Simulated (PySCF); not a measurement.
# TaNHCl3 (SMILES [NH]=[Ta]([Cl])([Cl])[Cl]) at 5 levels

We compute a comparison of 5 runs (HF/def2-SVP, PBE0/def2-SVP, B3LYP/def2-TZVP, BP86/def2-TZVP, PBE0/def2-TZVP) of TaNHCl3. 

Program for the calculation: PySCF 2.14.0.

## Step 1: The molecule

TaNHCl3 has 6 atoms, charge 0, and is taken as a singlet. As SMILES, `[NH]=[Ta]([Cl])([Cl])[Cl]`. Geometry: relaxed at PBE0-D4/def2-TZVP.

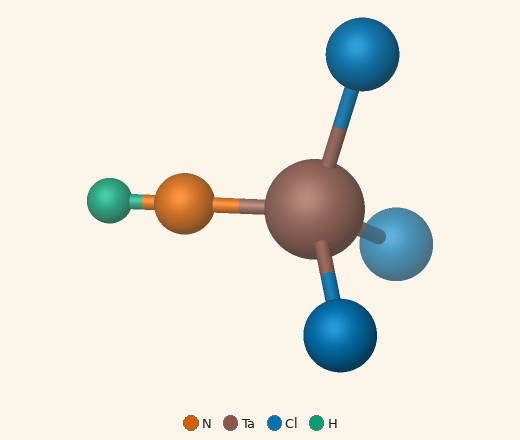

The structure, seen from a chosen angle (nitrogen orange, tantalum brown, chlorine blue, hydrogen teal).

## Step 2: Energy and gradient at HF/def2-SVP (core potential) (run 1)

mol.xyz

```xyz
6

N     -0.515400     0.562100     1.089100
Ta     0.163600    -0.182400    -0.336300
Cl     1.816900    -1.612100     0.347300
Cl    -1.521500    -1.311200    -1.399900
Cl     1.005600     1.487700    -1.657900
H     -0.907100     0.991800     1.911500
```

input.py

```python
import pyscf.grad
from pyscf import gto, scf

mol = gto.M(
    atom='mol.xyz',
    verbose=4,
    basis='def2-svp',
    ecp={'Ta': 'def2-svp'},
    max_memory=1860,
)

myscf = scf.RHF(mol)
myscf.conv_tol = 1e-10
myscf.kernel()
if not myscf.converged:
    myscf = myscf.newton().run(myscf.mo_coeff, myscf.mo_occ)

etot = myscf.e_tot
print('Final energy', etot)
grad = myscf.Gradients().kernel()
myscf.analyze()
```

On the command line:

```sh
$ OMP_NUM_THREADS=1 python input.py
```

What it wrote:

```text
PySCF version 2.14.0

[... 89 lines left out ...]
MO #5   energy= -10.5741211032969  occ= 2
[... 19 lines left out ...]
MO #25  energy= -0.656418083264495 occ= 2
[... 19 lines left out ...]
MO #45  energy= 0.156767141918817  occ= 0
[... 19 lines left out ...]
MO #65  energy= 0.921406391648064  occ= 0
[... 19 lines left out ...]
MO #85  energy= 1.38215045083663   occ= 0
[... 19 lines left out ...]
MO #105 energy= 642.89506329647    occ= 0
[... 114 lines left out ...]
Dipole moment(X, Y, Z, Debye): -0.46732,  0.51313,  0.98283
```

It took 11 s on 1 thread of Arm Neoverse V2, shared host; peak memory 0.24 GiB.

## Step 3: Energy and forces at PBE0/def2-SVP (core potential) (run 2)

input.py

```python
from pyscf import gto, dft

mol = gto.M(
    atom='''
N     -0.973965     1.062215     2.058101
Ta     0.309159    -0.344686    -0.635515
Cl     3.433443    -3.046427     0.656302
Cl    -2.875218    -2.477809    -2.645428
Cl     1.900309     2.811346    -3.132977
H     -1.714171     1.874230     3.612211
''',
    verbose=4,
    ecp={'Ta': 'def2-svp'},
    basis='def2-svp',
    unit='bohr',
    max_memory=1860,
)

calc0 = dft.RKS(mol)
calc0.xc = 'pbe0'
calc0.conv_tol = 1e-10
calc0.grids.level = 5
calc0.kernel()
if not calc0.converged:
    calc0 = calc0.newton().run(calc0.mo_coeff, calc0.mo_occ)

energy = calc0.e_tot
print('E(%s) = %.9f' % ('PBE0', energy))
grad = calc0.nuc_grad_method().kernel()
calc0.analyze()
```

On the command line:

```sh
$ OMP_NUM_THREADS=1 python input.py
```

What it wrote:

```text
PySCF version 2.14.0

[... 108 lines left out ...]
MO #10  energy= -7.28602352331195  occ= 2
[... 18 lines left out ...]
MO #29  energy= -0.396864105436775 occ= 2
[... 18 lines left out ...]
MO #48  energy= 0.213679202503345  occ= 0
[... 18 lines left out ...]
MO #67  energy= 0.768328851968135  occ= 0
[... 18 lines left out ...]
MO #86  energy= 1.14535427137986   occ= 0
[... 18 lines left out ...]
MO #105 energy= 642.887341230367   occ= 0
[... 114 lines left out ...]
Dipole moment(X, Y, Z, Debye): -0.49418,  0.54251,  1.03880
```

It took 42 s on 1 thread of Arm Neoverse V2, shared host; peak memory 1 GiB.

Runs 3 to 4 aren't shown in full; the table further down has their settings and results.

## Step 4: Energy and forces at PBE0/def2-TZVP (core potential) (run 5)

geometry.xyz

```xyz
6

N     -0.515400     0.562100     1.089100
Ta     0.163600    -0.182400    -0.336300
Cl     1.816900    -1.612100     0.347300
Cl    -1.521500    -1.311200    -1.399900
Cl     1.005600     1.487700    -1.657900
H     -0.907100     0.991800     1.911500
```

input.py

```python
import pyscf.grad
from pyscf import gto, dft

system = gto.M(
    atom='geometry.xyz',
    basis='def2-tzvp',
    verbose=4,
    max_memory=1860,
    ecp={'Ta': 'def2-svp'},
    spin=0,
)

calc0 = dft.RKS(system)
calc0.xc = 'pbe0'
calc0.conv_tol = 1e-10
calc0.grids.level = 5
calc0.kernel()
if not calc0.converged:
    calc0 = calc0.newton().run(calc0.mo_coeff, calc0.mo_occ)

etot = calc0.e_tot
print('Final energy', etot)
grad = calc0.Gradients().kernel()
calc0.analyze()
```

On the command line:

```sh
$ OMP_NUM_THREADS=1 python input.py
```

What it wrote:

```text
PySCF version 2.14.0

[... 121 lines left out ...]
MO #23  energy= -0.844596320559536 occ= 2
[... 32 lines left out ...]
MO #56  energy= 0.337388696099375  occ= 0
[... 32 lines left out ...]
MO #89  energy= 1.01012213097057   occ= 0
[... 32 lines left out ...]
MO #122 energy= 2.04388056618252   occ= 0
[... 32 lines left out ...]
MO #155 energy= 3.03046947659943   occ= 0
[... 32 lines left out ...]
MO #188 energy= 677.923975066221   occ= 0
[... 197 lines left out ...]
Dipole moment(X, Y, Z, Debye): -0.42160,  0.46295,  0.88645
```

Wall time 2.1 min (1 thread of Arm Neoverse V2, shared host); peak memory 2.7 GiB.

## Step 5: The series

```
run                             level  integration grid   energy (Eh)  dipole moment (D)  HOMO energy (eV)  LUMO energy (eV)  wall time
  1      HF/def2-SVP (core potential)                 –  -1489.666895               1.20            -11.76              1.30       11 s
  2    PBE0/def2-SVP (core potential)                 5  -1492.208591               1.27             -8.63             -2.24       42 s
  3  B3LYP/def2-TZVP (core potential)                 5  -1493.351634               1.05             -8.32             -2.52    2.2 min
  4   BP86/def2-TZVP (core potential)                 5  -1493.530046               1.05             -7.36             -3.23    2.1 min
  5   PBE0/def2-TZVP (core potential)                 5  -1492.760590               1.09             -8.60             -2.33    2.1 min
```

## Step 6: Outcome

| quantity | value |
| --- | --- |
| run 5: total energy | -1492.76059 Eh |
| run 5: dipole moment | 1.09 D |
| run 5: HOMO energy | -8.60 eV |
| run 5: LUMO energy | -2.33 eV |
| run 5: HOMO–LUMO gap | 6.27 eV |
| run 5: largest force on an atom | 0.028 eV/Å |

In words: The dipole moment (its size) runs from 1.05 D (B3LYP/def2-TZVP) to 1.27 D (PBE0/def2-SVP). The two ends differ in method and basis. The HOMO–LUMO gap runs from 4.13 eV (BP86/def2-TZVP) to 13.06 eV (HF/def2-SVP). Totals of different functionals can't be ranked against each other. All runs together took 7.3 min, the longest 2.2 min.
